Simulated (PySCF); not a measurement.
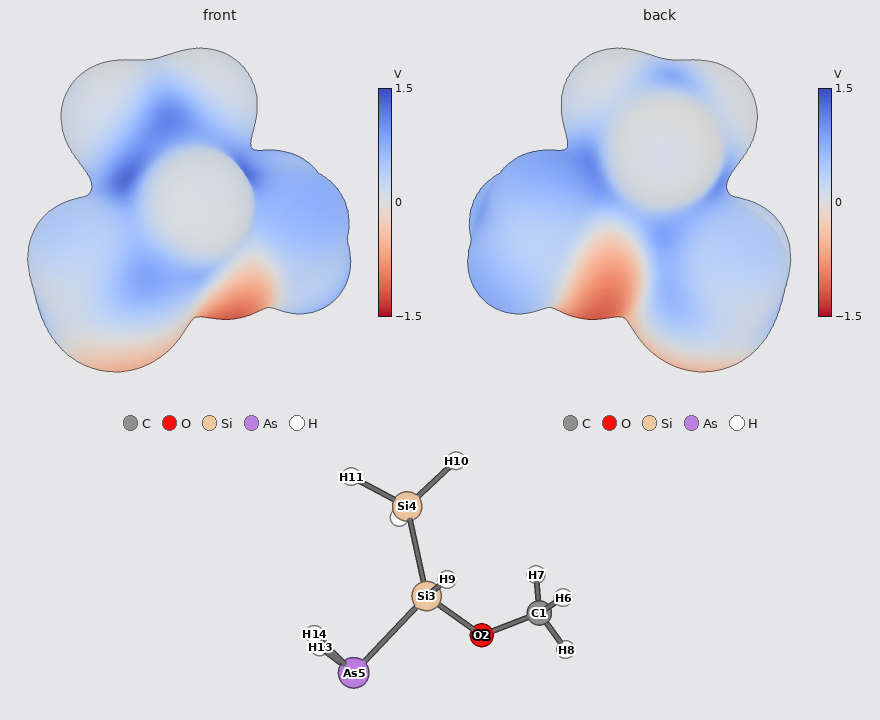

Figure. CH9AsOSi2. The electrostatic potential painted on the density surface at 0.002 e/bohr³, seen from the front and from behind; red is negative and blue positive. The bare structure is drawn below in the same view.

Geometry: GFN2-xTB.

Method: B3LYP/def2-SVPD, SCF density, gas phase (PySCF 2.14.0).

```yaml
atoms:
  - { symbol: C, position_ang: [2.2920, -0.1360, 0.1567] }
  - { symbol: O, position_ang: [1.1468, -0.9144, 0.2794] }
  - { symbol: Si, position_ang: [-0.2844, -0.4151, 0.9046] }
  - { symbol: Si, position_ang: [-1.0271, 1.5285, -0.1473] }
  - { symbol: As, position_ang: [-1.4637, -2.3981, 0.6460] }
  - { symbol: H, position_ang: [2.6329, 0.2058, 1.1369] }
  - { symbol: H, position_ang: [2.0996, 0.7402, -0.4688] }
  - { symbol: H, position_ang: [3.0736, -0.7411, -0.3028] }
  - { symbol: H, position_ang: [-0.0594, -0.1132, 2.3433] }
  - { symbol: H, position_ang: [-0.2200, 2.7207, 0.1512] }
  - { symbol: H, position_ang: [-2.4098, 1.8503, 0.2224] }
  - { symbol: H, position_ang: [-1.0063, 1.4134, -1.6134] }
  - { symbol: H, position_ang: [-2.2006, -1.8802, -0.5589] }
  - { symbol: H, position_ang: [-2.5741, -1.8614, 1.5085] }
```

**Describe the electrostatic potential map.**

The most negative region (about −1.1 V) lies over O2, the most positive (about +1.2 V) over Si3. O2 is a likely acceptor of a hydrogen bond.

**What dipole moment does the calculation give?**

Its dipole moment is 0.93 D.

Time and hardware: the TDDFT B3LYP/def2-SVPD run behind this (14 atoms in its input) took 71 s of wall time on one thread of Arm Neoverse N1, with a peak memory of 0.85 GiB. The host was shared with other jobs.
